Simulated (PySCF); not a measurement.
# Single-point calculation of CoOH3

The run: single-point calculation of CoOH3, multiplicity 5. Method and program: UKS-based PBE0, Co def2-TZVP, O def2-TZVP, H def2-TZVP; non-relativistic Hamiltonian; density fitting (PySCF 2.14.0).

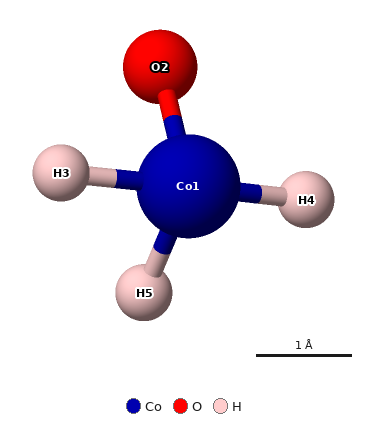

**Figure 1.** The input geometry (ball-and-stick view, seen at a tilt; atoms are numbered from 1 in the order of the input). Sticks mark near contacts. Bond lengths as drawn: Co–H 1.43 Å and Co–O 1.60 Å.

The input
```python
from pyscf import gto, scf, dft
mol = gto.M(atom='''
Co     0.000000     0.000000     0.000000
O     -1.260800     0.000000     0.985100
H      0.000000     1.424600     0.124600
H     -0.000000    -1.424600     0.124600
H      1.126900     0.000000     0.880400''',
    basis={'Co': 'def2-TZVP', 'O': 'def2-TZVP', 'H': 'def2-TZVP'},
    charge=0, spin=4)
mf = dft.UKS(mol, xc='PBE0')
mf.grids.atom_grid = (50, 194)
aux = {'Co': 'def2-universal-JKFIT', 'O': 'def2-universal-JKFIT', 'H': 'def2-universal-JKFIT'}
mf = mf.density_fit(auxbasis=aux)
mf.conv_tol = 1e-08
mf.diis_space = 10
mf.max_cycle = 60
mf.init_guess = 'minao'
mf.verbose = 4
mf.kernel()
```

The script is an equivalent of the set-up of the self-consistent field. The run itself was carried out by a driver, which started from the orbitals of the step before it where there was one and computed the further properties.

Launch command:
```bash
OMP_NUM_THREADS=4 python axn.py task.json out
```

The program's output
```
init E= -1458.45287555339
  beta  nocc = 17  HOMO = -0.169246215584678  LUMO = 0.0495468112288577
cycle= 1 E= -1443.69523465232  delta_E= 14.8  |g|= 5.68  |ddm|= 23.7
  alpha nocc = 21  HOMO = -1.18534166095768  LUMO = -1.00979121368077
  beta  nocc = 17  HOMO = -1.76616246632498  LUMO = -1.75862186215928
cycle= 2 E= -1412.82292577312  delta_E= 30.9  |g|=   12  |ddm|=   25
  alpha nocc = 21  HOMO = -0.742004667555598  LUMO = -0.592762765187615
  beta  nocc = 17  HOMO = -0.958183414717119  LUMO = -0.880274798293783
cycle= 3 E= -1447.39350684254  delta_E= -34.6  |g|= 7.33  |ddm|= 6.51
  alpha nocc = 21  HOMO = -0.39789894519283  LUMO = -0.241431513755832
  beta  nocc = 17  HOMO = -0.764562422722996  LUMO = -0.634972293266543
cycle= 4 E= -1447.79172290956  delta_E= -0.398  |g|= 6.42  |ddm|= 1.99
  alpha nocc = 21  HOMO = -0.603509353441673  LUMO = -0.37689357465576
  beta  nocc = 17  HOMO = -0.746871912763673  LUMO = -0.675154112740853
cycle= 5 E= -1452.20755165647  delta_E= -4.42  |g|= 5.59  |ddm|= 1.87
  alpha nocc = 21  HOMO = -0.438261133643806  LUMO = -0.236448778449112
  beta  nocc = 17  HOMO = -0.556914342095816  LUMO = -0.413577478642442
  HOMO = -0.438261133644  LUMO = -0.413577478642  gap/eV = 0.67168
cycle= 6 E= -1455.45302972124  delta_E= -3.25  |g|= 4.01  |ddm|= 1.37
  alpha nocc = 21  HOMO = -0.427843812069526  LUMO = -0.167407669378413
  beta  nocc = 17  HOMO = -0.552507031082023  LUMO = -0.476287530416333
cycle= 7 E= -1457.2205272524  delta_E= -1.77  |g|= 3.03  |ddm|= 0.847
  alpha nocc = 21  HOMO = -0.34334342685863  LUMO = -0.119158493148504
  beta  nocc = 17  HOMO = -0.437571585772844  LUMO = -0.300143092107135
  HOMO = -0.343343426859  LUMO = -0.300143092107  gap/eV = 1.17554
cycle= 8 E= -1457.93304581358  delta_E= -0.713  |g|= 2.49  |ddm|= 0.543
  alpha nocc = 21  HOMO = -0.395877283876613  LUMO = -0.148423584774925
  beta  nocc = 17  HOMO = -0.490738706185546  LUMO = -0.334986979868688
  HOMO = -0.395877283877  LUMO = -0.334986979869  gap/eV = 1.65691
cycle= 9 E= -1457.83895694437  delta_E= 0.0941  |g|= 2.59  |ddm|= 0.213
  alpha nocc = 21  HOMO = -0.392661880663189  LUMO = -0.147317628115687
  beta  nocc = 17  HOMO = -0.492534301724149  LUMO = -0.337614257364793
  HOMO = -0.392661880663  LUMO = -0.337614257365  gap/eV = 1.49792
cycle= 10 E= -1457.75402191701  delta_E= 0.0849  |g|= 2.67  |ddm|= 0.0666
  alpha nocc = 21  HOMO = -0.316188425650218  LUMO = -0.0916567324706037
  beta  nocc = 17  HOMO = -0.418653324237674  LUMO = -0.276122782022227
  HOMO = -0.31618842565  LUMO = -0.276122782022  gap/eV = 1.09024
cycle= 11 E= -1458.38386926174  delta_E= -0.63  |g|= 2.01  |ddm|= 0.349
  alpha nocc = 21  HOMO = -0.147357980678578  LUMO = 0.0195421803708715
  beta  nocc = 17  HOMO = -0.188390743765282  LUMO = -0.110020052112809
  HOMO = -0.147357980679  LUMO = -0.110020052113  gap/eV = 1.01602
cycle= 12 E= -1458.49239025881  delta_E= -0.109  |g|= 1.78  |ddm|= 1.13
  alpha nocc = 21  HOMO = -0.253337214845736  LUMO = -0.0425622253965116
  beta  nocc = 17  HOMO = -0.341002106542214  LUMO = -0.192531184137131
  HOMO = -0.253337214846  LUMO = -0.192531184137  gap/eV = 1.65462
cycle= 13 E= -1459.26431832611  delta_E= -0.772  |g|= 0.296  |ddm|= 0.667
  alpha nocc = 21  HOMO = -0.254677446149003  LUMO = -0.0420064943941365
  beta  nocc = 17  HOMO = -0.336756185826234  LUMO = -0.181513798891814
  HOMO = -0.254677446149  LUMO = -0.181513798892  gap/eV = 1.99088
cycle= 14 E= -1459.28930838582  delta_E= -0.025  |g|= 0.0328  |ddm|= 0.131
  alpha nocc = 21  HOMO = -0.257500717883903  LUMO = -0.0419919550733289
  beta  nocc = 17  HOMO = -0.337130185806887  LUMO = -0.176627742539843
  HOMO = -0.257500717884  LUMO = -0.17662774254  gap/eV = 2.20067
cycle= 15 E= -1459.29102094697  delta_E= -0.00171  |g|= 0.0802  |ddm|= 0.0776
  alpha nocc = 21  HOMO = -0.262135918338946  LUMO = -0.0448532296883043
  beta  nocc = 17  HOMO = -0.339557060325073  LUMO = -0.179491576348283
  HOMO = -0.262135918339  LUMO = -0.179491576348  gap/eV = 2.24887
cycle= 16 E= -1459.29351807059  delta_E= -0.0025  |g|= 0.0211  |ddm|= 0.0489
  alpha nocc = 21  HOMO = -0.267796327328181  LUMO = -0.0480125040765831
  beta  nocc = 17  HOMO = -0.345108264533859  LUMO = -0.179993592751401
  HOMO = -0.267796327328  LUMO = -0.179993592751  gap/eV = 2.38923
cycle= 17 E= -1459.29437477285  delta_E= -0.000857  |g|= 0.0188  |ddm|= 0.0683
  alpha nocc = 21  HOMO = -0.266843314755053  LUMO = -0.0472660974695922
  beta  nocc = 17  HOMO = -0.344487424966941  LUMO = -0.179406878026612
  HOMO = -0.266843314755  LUMO = -0.179406878027  gap/eV = 2.37927
cycle= 18 E= -1459.29450656648  delta_E= -0.000132  |g|= 0.00759  |ddm|= 0.0104
  alpha nocc = 21  HOMO = -0.26713856266422  LUMO = -0.0471903263457047
  beta  nocc = 17  HOMO = -0.34511318519764  LUMO = -0.179009632860875
  HOMO = -0.267138562664  LUMO = -0.179009632861  gap/eV = 2.39811
cycle= 19 E= -1459.29461383648  delta_E= -0.000107  |g|= 0.00305  |ddm|= 0.0161
  alpha nocc = 21  HOMO = -0.267069836940563  LUMO = -0.0469445388048112
  beta  nocc = 17  HOMO = -0.345194376714199  LUMO = -0.178483244819851
  HOMO = -0.267069836941  LUMO = -0.17848324482  gap/eV = 2.41056
cycle= 20 E= -1459.29469007473  delta_E= -7.62e-05  |g|= 0.00258  |ddm|= 0.0152
  alpha nocc = 21  HOMO = -0.267258045880315  LUMO = -0.0467851267488537
  beta  nocc = 17  HOMO = -0.343847832781567  LUMO = -0.17749704171878
  HOMO = -0.26725804588  LUMO = -0.177497041719  gap/eV = 2.44252
cycle= 21 E= -1459.29481402481  delta_E= -0.000124  |g|= 0.0021  |ddm|= 0.0298
  alpha nocc = 21  HOMO = -0.267149197713224  LUMO = -0.0464468537294087
  beta  nocc = 17  HOMO = -0.341738495540814  LUMO = -0.176217712355545
  HOMO = -0.267149197713  LUMO = -0.176217712356  gap/eV = 2.47437
cycle= 22 E= -1459.2949143064  delta_E= -0.0001  |g|= 0.00237  |ddm|= 0.0344
  alpha nocc = 21  HOMO = -0.267612043416571  LUMO = -0.0465619348169305
  beta  nocc = 17  HOMO = -0.340272579397899  LUMO = -0.17549699557254
  HOMO = -0.267612043417  LUMO = -0.175496995573  gap/eV = 2.50658
cycle= 23 E= -1459.29496839399  delta_E= -5.41e-05  |g|= 0.00103  |ddm|= 0.0295
  alpha nocc = 21  HOMO = -0.267854380363525  LUMO = -0.0465662790135914
  beta  nocc = 17  HOMO = -0.338769499472544  LUMO = -0.174868618006855
  HOMO = -0.267854380364  LUMO = -0.174868618007  gap/eV = 2.53027
cycle= 24 E= -1459.29498946268  delta_E= -2.11e-05  |g|= 0.0011  |ddm|= 0.0236
  alpha nocc = 21  HOMO = -0.268050510857468  LUMO = -0.0466330489673589
  beta  nocc = 17  HOMO = -0.338172974400658  LUMO = -0.174770801427303
  HOMO = -0.268050510857  LUMO = -0.174770801427  gap/eV = 2.53827
cycle= 25 E= -1459.29499317675  delta_E= -3.71e-06  |g|= 0.000329  |ddm|= 0.00976
  alpha nocc = 21  HOMO = -0.268119588639236  LUMO = -0.0466458544309072
  beta  nocc = 17  HOMO = -0.337966827402917  LUMO = -0.174666857625561
  HOMO = -0.268119588639  LUMO = -0.174666857626  gap/eV = 2.54298
cycle= 26 E= -1459.29499370548  delta_E= -5.29e-07  |g|= 0.000268  |ddm|= 0.00421
  alpha nocc = 21  HOMO = -0.26813927948755  LUMO = -0.0466582556793814
  beta  nocc = 17  HOMO = -0.337878737546415  LUMO = -0.174709540665565
  HOMO = -0.268139279488  LUMO = -0.174709540666  gap/eV = 2.54235
cycle= 27 E= -1459.29499380221  delta_E= -9.67e-08  |g|= 9.87e-05  |ddm|= 0.000953
  alpha nocc = 21  HOMO = -0.268139585065591  LUMO = -0.0466581690043196
  beta  nocc = 17  HOMO = -0.337929503451931  LUMO = -0.174684536749403
  HOMO = -0.268139585066  LUMO = -0.174684536749  gap/eV = 2.54304
cycle= 28 E= -1459.29499382048  delta_E= -1.83e-08  |g|= 6.14e-05  |ddm|= 0.00023
  alpha nocc = 21  HOMO = -0.268158629508564  LUMO = -0.0466706940745004
  beta  nocc = 17  HOMO = -0.337920446480391  LUMO = -0.174704352349281
  HOMO = -0.268158629509  LUMO = -0.174704352349  gap/eV = 2.54302
cycle= 29 E= -1459.29499383035  delta_E= -9.87e-09  |g|= 2.77e-05  |ddm|= 0.000268
  alpha nocc = 21  HOMO = -0.26815067850622  LUMO = -0.0466650016634395
  beta  nocc = 17  HOMO = -0.337921753559125  LUMO = -0.174696543942083
  HOMO = -0.268150678506  LUMO = -0.174696543942  gap/eV = 2.54302
```

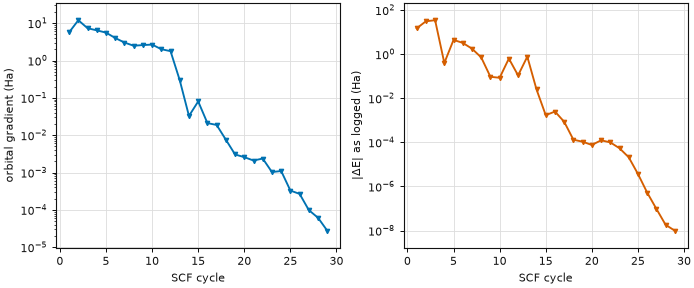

**Figure 2.** Convergence of the self-consistent field: orbital gradient and size of the energy change against the SCF cycle. The residual falls unevenly and jumps up by a factor of two or more 2 times on the way down.

```
Extra cycle  E= -1459.2949938309  delta_E= -5.45e-10  |g|= 4.14e-05  |ddm|= 5e-05
converged SCF energy = -1459.2949938309  <S^2> = 6.035626  2S+1 = 5.0142301
```

Summary

```json
{"quantity": "outcome", "value": "converged"}
{"quantity": "SCF energy", "value": "−1459.294994 hartree"}
{"quantity": "hardware", "value": "4 threads of Arm Neoverse V1, 24 GiB of memory available, shared host"}
{"quantity": "wall time", "value": "14 s (CPU time 45 s)"}
{"quantity": "peak memory", "value": "0.52 GiB"}
```
